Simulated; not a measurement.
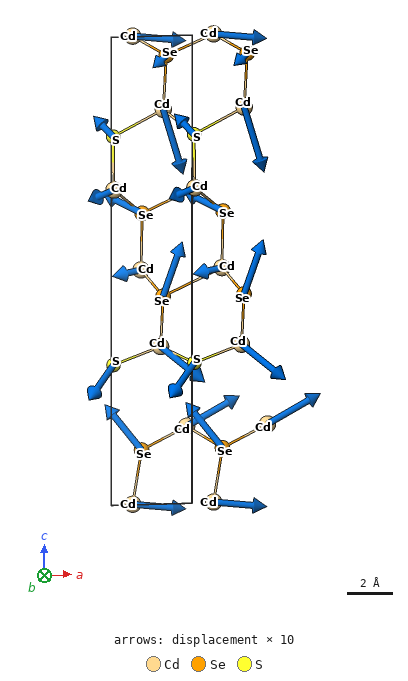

A relaxation of a crystal of Cd3Se2S (a generated structure, set up in P1) (coarse preliminary run). The starting structure is drawn; blue arrows show the displacements (the part carried along by the change of the cell is left out), 10 times their true length.

A ball-and-stick model of the cell of the calculation, repeated 2 × 1 × 1 with one cell outlined, seen along the b axis.

Computed with an electronic-structure code, DFT PBE, scalar-relativistic, plane waves, PAW. Settings: plane-wave cutoff 420 eV; k-point mesh 6 × 6 × 1; occupations gaussian; smearing width 0.1 eV; no spin polarisation; cell and atoms relaxed; force threshold 0.025 eV/Å; at most 60 steps.

Question: What did the optimiser do to the structure, and how much energy did it gain?

Answer: The atom that moves furthest relative to the cell is a Cd atom (0.32 Å along [2 2 −1]). By element the largest moves are Cd 0.32 Å, S 0.27 Å, Se 0.27 Å. The drawn cell changes as follows: a 4.268 → 4.317 Å (+1.1 %), b 4.403 → 4.315 Å (−2.0 %), c 21.099 → 21.165 Å (+0.3 %), α 91.0° → 90.0°, β 88.1° → 90.0°, γ 121.3° → 120.0°; the volume changes by +0.8 %. Near-neighbour distances that change, for instance: Cd–Se 2.272 → 2.682 Å, Cd–Se 2.298 → 2.665 Å, Cd–S 2.285 → 2.608 Å, Cd–Se 2.341 → 2.663 Å. Among the angles between lasting bonds that change: Cd–Se–Cd 127.1° → 110.8°, Se–Cd–S 121.6° → 107.0°, Se–Cd–S 124.6° → 110.8°. The space group, which depends on the tolerance, stays P1 (No. 1). The energy falls by 231 meV per atom in 4 accepted moves (5 points after the start). Largest force component: 4.7 eV/Å at the start, 0.0067 eV/Å at the end. The pressure goes from 3.93 to 0.00 GPa. At 1 point the geometry stayed and the basis and grid were re-selected for the new cell (energy shift of less than 0.05 meV per atom at most each time).

Run time: a run of the PBE cell relaxation behind this (12 atoms in its input) took 2 min on 4 threads of Intel Xeon Platinum 8259CL (Skylake/Cascade Lake), with a peak memory of 1.5 GiB. The command was `dft run input.yaml --threads 4 --pin off --max-ram 8192MiB --backend cpu --events-out ev --progress --plain --runs-dir out`. The host was shared, so the time is rough. The program was a development build.
